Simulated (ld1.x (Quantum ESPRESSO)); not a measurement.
# An ultrasoft potential for H, from input to tests

Task: generate the file, and judge it by its errors in other configurations, its logarithmic derivatives, its ghosts and its cutoff.

Method: ld1.x (Quantum ESPRESSO) 7.5, LDA (PW92), scalar-relativistic.

## Step 1: The atom and the settings

The settings as typed:

```
element                 : hydrogen (H, Z = 1)
type                    : ultrasoft
frozen core             : none
valence charge          : 1
reference configuration : 1s1
partial waves           : 1s (bound): rcut 0.80, rcutus 1.04 bohr; 1s channel at 1.35 Ry: rcut 0.80, rcutus 1.04 bohr; 2p channel at -0.1 Ry: rcut 0.70, rcutus 0.75 bohr; 2p channel at 0.85 Ry: rcut 0.70, rcutus 0.75 bohr
local potential         : all-electron potential smoothed inside 1.00 bohr (lloc = -1)
core correction         : not asked for
augmentation charge     : PSQ, inside the norm-conserving radii
```

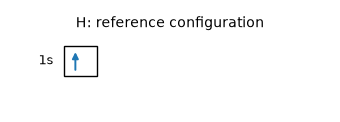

The outer shells as boxes. The arrows follow Hund's rule for the drawing; the calculation itself is spin-unpolarised.

The nodes and maxima of the atom's own shells, from an earlier all-electron run, set the scale for the radii.

All-electron outer shells of the reference configuration (LDA (PW92), scalar-relativistic, ld1.x):

```tsv
shell	level (eV)	outermost node (bohr)	outermost maximum (bohr)
1s	-6.35	–	1.05
```

## Step 2: The generation run

H.in reads:

```
 &input
   title='H', zed=1., rel=1, dft='PW', iswitch=3,
   config='1s1 2p-2',
   nld=2, rlderiv=1.15, eminld=-2.0, emaxld=5.0, deld=0.02
 /
 &inputp
   pseudotype=3, tm=.true., lloc=-1, rcloc=1.00,
   nlcc=.false.,
   which_augfun='PSQ', rmatch_augfun_nc=.true.,
   file_pseudopw='H.UPF', file_wfcaegen='ae.wfc', file_wfcncgen='nc.wfc', file_beta='beta', file_chi='chi', file_wfcusgen='us.wfc'
 /
4
1S  1  0   1.00   0.00  0.80  1.04  0.0
1S  1  0   0.00   1.35  0.80  1.04  0.0
2P  2  1  -2.00  -0.10  0.70  0.75  0.0
2P  2  1  -2.00   0.85  0.70  0.75  0.0
 &test
   configts(1)='1s1'
 /
```

Run with:

```console
$ ld1.x < H.in > H.out
```

What the program wrote to H.out (without the banner and most projector matrices):

```text
     Program LD1 v.7.5
     --------------------------- All-electron run ----------------------------

     H
     scalar relativistic calculation

     atomic number is  1.00
     dft =PW   lsd =0 sic =0 latt =0  beta=0.20 tr2=1.0E-14
     Exchange-correlation= PW
                           (   1   4   0   0   0   0   0)
     mesh = 929 r(mesh) =  99.48432 a.u. xmin = -7.00 dx = 0.01250
     1 Ry =  13.60569312 eV, c = 137.03599908

     n l     nl                  e(Ry)          e(Ha)          e(eV)
     1 0     1S 1( 1.00)        -0.4669        -0.2335        -6.3527

     final scf error:  6.3E-15 reached in  16 iterations

     Etot =      -0.891341 Ry,      -0.445671 Ha,     -12.127317 eV

     Ekin =       0.849752 Ry,       0.424876 Ha,      11.561466 eV
     Encl =      -1.841675 Ry,      -0.920838 Ha,     -25.057271 eV
     Eh   =       0.565543 Ry,       0.282772 Ha,       7.694609 eV
     Exc  =      -0.464961 Ry,      -0.232481 Ha,      -6.326121 eV

     normalization and overlap integrals

     s(1S/1S) =  1.000000  <r> =   1.6734  <r2> =    3.8170  r(max) =   1.0513

     ------------------------ End of All-electron run ------------------------

     --------------------- Generating US pseudopotential ---------------------

      Generating local potential from pseudized AE potential:
      Matching radius rcloc =   1.0000

      Local pseudo, rcloc= 1.000 Estimated cut-off energy=    22.91 Ry
      Wfc-us  1S rcutus= 1.051  Estimated cut-off energy=    40.17 Ry
      Wfc-us  1S rcutus= 1.051  Estimated cut-off energy=    45.99 Ry
      Wfc-us  2P rcutus= 0.741  Estimated cut-off energy=   123.35 Ry
      Wfc-us  2P rcutus= 0.741  Estimated cut-off energy=   124.24 Ry

     Q pseudized with Bessel functions
     Expected ecutrho=     590.3386 due to l1=  1   l2=  1

     ------------------- End of pseudopotential generation -------------------

     [... the all-electron block is printed once more ...]


     Computing logarithmic derivative in   1.15462
     Computing logarithmic derivative in   1.15462
     Computing the partial wave expansion
     R is outside the sphere for l=    0 j= 0.00
     R is outside the sphere for l=    0 j= 0.00
     R is outside the sphere for l=    1 j= 0.00
     R is outside the sphere for l=    1 j= 0.00

     ---------------------- Testing the pseudopotential ----------------------

     H
     scalar relativistic calculation

     atomic number is  1.00   valence charge is  1.00
     dft =PW   lsd =0 sic =0 latt =0  beta=0.20 tr2=1.0E-14
     mesh = 929 r(mesh) =  99.48432 xmin = -7.00 dx = 0.01250

     n l     nl             e AE (Ry)        e PS (Ry)    De AE-PS (Ry)
     1 0     1S   1( 1.00)       -0.46692       -0.46692        0.00000

     eps = 1.4E-16  iter =  3

     Etot =      -0.891341 Ry,      -0.445671 Ha,     -12.127317 eV
     Etotps =    -0.891305 Ry,      -0.445653 Ha,     -12.126828 eV

     Ekin =       0.788899 Ry,       0.394450 Ha,      10.733521 eV
     Encl =      -1.647307 Ry,      -0.823653 Ha,     -22.412749 eV
     Ehrt =       0.565461 Ry,       0.282731 Ha,       7.693495 eV
     Ecxc =      -0.464827 Ry,      -0.232414 Ha,      -6.324298 eV
     Epseu=      -0.133532 Ry,      -0.066766 Ha,      -1.816798 eV

     ---------------------- End of pseudopotential test ----------------------
```

Run time: 0.41 s. Hardware: 1 thread of Neoverse-V1, shared host. This counts the later configuration tests of the new file too.

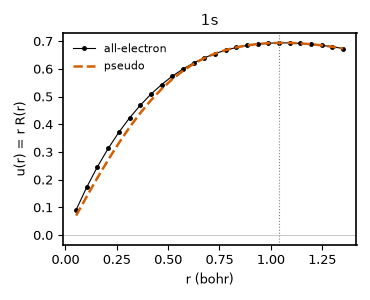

All-electron and pseudo partial waves (1s), with the matching radii dotted. The curves join 26 sampled radii.

## Step 3: Testing the new file in other configurations

H.test.in reads:

```
 &input
   title='H', zed=1., rel=1, dft='PW', iswitch=2,
   config='1s1 2p-2'
 /
 &test
   file_pseudo='H.UPF', nconf=4,
   configts(1)='1s1',
   configts(2)='1s0.5',
   configts(3)='1s1', lsdts(3)=1,
   configts(4)='1s0.5', lsdts(4)=1
 /
```

Run with:

```console
$ ld1.x < H.test.in > H.test.out
```

H.test.out, the pseudopotential blocks:

```text
     ---------------------- Testing the pseudopotential ----------------------

     H
     scalar relativistic calculation

     atomic number is  1.00   valence charge is  1.00
     dft =PW   lsd =0 sic =0 latt =0  beta=0.20 tr2=1.0E-14
     mesh = 929 r(mesh) =  99.48432 xmin = -7.00 dx = 0.01250

     n l     nl             e AE (Ry)        e PS (Ry)    De AE-PS (Ry)
     1 0     1S   1( 1.00)       -0.46692       -0.46692        0.00000

     eps = 1.4E-16  iter =  3

     Etot =      -0.891341 Ry,      -0.445671 Ha,     -12.127317 eV
     Etotps =    -0.891305 Ry,      -0.445653 Ha,     -12.126828 eV

     Ekin =       0.788899 Ry,       0.394450 Ha,      10.733521 eV
     Encl =      -1.647307 Ry,      -0.823653 Ha,     -22.412749 eV
     Ehrt =       0.565461 Ry,       0.282731 Ha,       7.693495 eV
     Ecxc =      -0.464827 Ry,      -0.232414 Ha,      -6.324298 eV
     Epseu=      -0.133532 Ry,      -0.066766 Ha,      -1.816798 eV

     ---------------------- End of pseudopotential test ----------------------

     ---------------------- Testing the pseudopotential ----------------------

     H
     [...]
     n l     nl             e AE (Ry)        e PS (Ry)    De AE-PS (Ry)
     1 0     1S   1( 0.50)       -0.90621       -0.90615       -0.00006

     eps = 7.1E-16  iter =  4

     Etot =      -0.550179 Ry,      -0.275089 Ha,      -7.485562 eV
     Etotps =    -0.550161 Ry,      -0.275081 Ha,      -7.485322 eV
     dEtot_ae =       0.341163 Ry
     dEtot_ps =       0.341144 Ry,   Delta E=       0.000018 Ry

     [...]
     ---------------------- End of pseudopotential test ----------------------

     ---------------------- Testing the pseudopotential ----------------------

     H
     [...]
     n l     nl             e AE (Ry)        e PS (Ry)    De AE-PS (Ry)
     1 0     1S   1( 1.00)       -0.53804       -0.53795       -0.00008
     1 0     1S   2( 0.00)       -0.19145       -0.19171        0.00025

     eps = 4.5E-16  iter =  6

     Etot =      -0.957431 Ry,      -0.478715 Ha,     -13.026507 eV
     Etotps =    -0.957376 Ry,      -0.478688 Ha,     -13.025758 eV
     dEtot_ae =      -0.066089 Ry
     dEtot_ps =      -0.066070 Ry,   Delta E=      -0.000019 Ry

     [...]
     ---------------------- End of pseudopotential test ----------------------

     ---------------------- Testing the pseudopotential ----------------------

     H
     [...]
     n l     nl             e AE (Ry)        e PS (Ry)    De AE-PS (Ry)
     1 0     1S   1( 0.50)       -0.98095       -0.98088       -0.00007
     1 0     1S   2( 0.00)       -0.66301       -0.66304        0.00003

     eps = 1.6E-15  iter =  4

     Etot =      -0.578726 Ry,      -0.289363 Ha,      -7.873968 eV
     Etotps =    -0.578715 Ry,      -0.289357 Ha,      -7.873817 eV
     dEtot_ae =       0.312615 Ry
     dEtot_ps =       0.312591 Ry,   Delta E=       0.000025 Ry

     [...]
     ---------------------- End of pseudopotential test ----------------------
```

The tests as a table, with energies relative to 1s1. Spin-polarised rows fill open shells by Hund's rule and count from the unpolarised reference.

| valence configuration | charge | ΔE all-electron (eV) | error AE − PS (meV) |
| --- | --- | --- | --- |
| 1s0.5 | +0.5 | 4.642 | +0.2 |
| 1s1 (spin-polarised) | 0 | -0.899 | -0.3 |
| 1s0.5 (spin-polarised) | +0.5 | 4.253 | +0.3 |

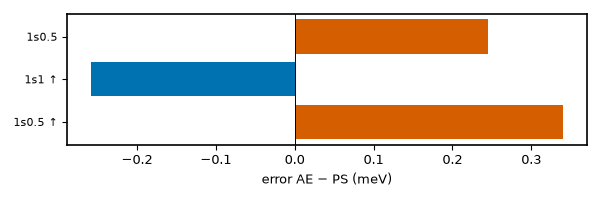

Error of the potential in each test configuration; ↑ marks spin-polarised tests.

## Step 4: Logarithmic derivatives

Taken from the files of the generation run. The phase is arctan(r·u′/u) with u = r·R, unwrapped, with energies in Ry. A pole is an energy at which the radial function vanishes at the test radius. The pseudo phase is shifted by a multiple of π to meet the all-electron one at the reference energy. Levels narrower than the energy grid can be missing from the poles. The last column is the largest difference on the grid between −1 and +1 Ry.

| channel | radius (bohr) | reference (Ry) | poles AE | poles PS | window around the reference with phases within 0.05 rad (Ry) | largest difference near zero (rad) |
| --- | --- | --- | --- | --- | --- | --- |
| s | 1.16 | -0.47 | 3.61 | 3.61 | the whole range | 0.000 |
| p | 1.16 | -0.10 | none | none | the whole range | 0.000 |

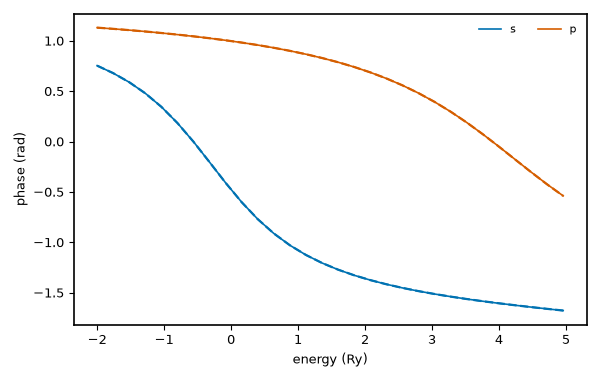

All-electron (solid) and pseudo (dashed) phases against energy.

## Step 5: Plane-wave convergence, by spherical Bessel functions

This step uses the generator's waves and projectors in a separate script. Basis: spherical Bessel functions vanishing at 20 bohr, q² up to the cutoff; potential fixed at the reference.

All-electron valence levels (Ry): 1s -0.4669. The lowest levels of each channel (Ry) by cutoff; the last column sums, over occupied levels, occupation times the distance from the level at 400 Ry. A positive value at high cutoff is not a bound level.

| cutoff (Ry) | s #1 | p #1 | d #1 | f #1 | Σ f·Δε (mRy) |
| --- | --- | --- | --- | --- | --- |
| 8 | -0.4260 | 0.0305 | 0.0775 | 0.1194 | 40.9 |
| 12 | -0.4474 | 0.0305 | 0.0775 | 0.1194 | 19.5 |
| 18 | -0.4602 | 0.0305 | 0.0775 | 0.1194 | 6.7 |
| 25 | -0.4644 | 0.0305 | 0.0775 | 0.1194 | 2.5 |
| 35 | -0.4665 | 0.0305 | 0.0775 | 0.1194 | 0.4 |
| 45 | -0.4669 | 0.0305 | 0.0775 | 0.1194 | 0.0 |
| 400 | -0.4669 | 0.0305 | 0.0775 | 0.1194 | 0.0 |

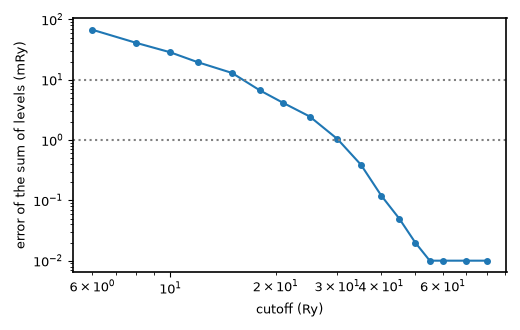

Occupation-weighted error of the valence levels against the cutoff; the dotted lines mark 10 and 1 mRy.

The sum stays within 10 mRy from 18 Ry and within 1 mRy from 35 Ry. The sum leaves out empty levels, which can need more. Ghost test: no level below the all-electron spectrum of its channel (s, p, d, f tested).

## Step 6: What came out

```
                                                quantity                value
               cutoffs for 10 and 1 mRy, occupied levels      18 Ry and 35 Ry
                                            bound ghosts           none found
         largest test error (AE − PS), unpolarised tests  +0.2 meV, for 1s0.5
largest phase difference near zero energy, channels read            0.000 rad
         lowest eigenvalue of the overlap (Bessel basis)            0.988 (s)
               density cutoff estimated by the generator               590 Ry
```

In words: The worst unpolarised test, 1s0.5, is off by 0.2 meV on 4.6 eV; by total energies transferability rates as very good. It counts as soft on the atom at that tolerance, with 18 Ry needed at the looser tolerance. No bound ghost shows below the valence levels. Near zero energy the phases of the channels with partial waves agree within 0.001 rad. All of this concerns the isolated atom, not yet a solid.
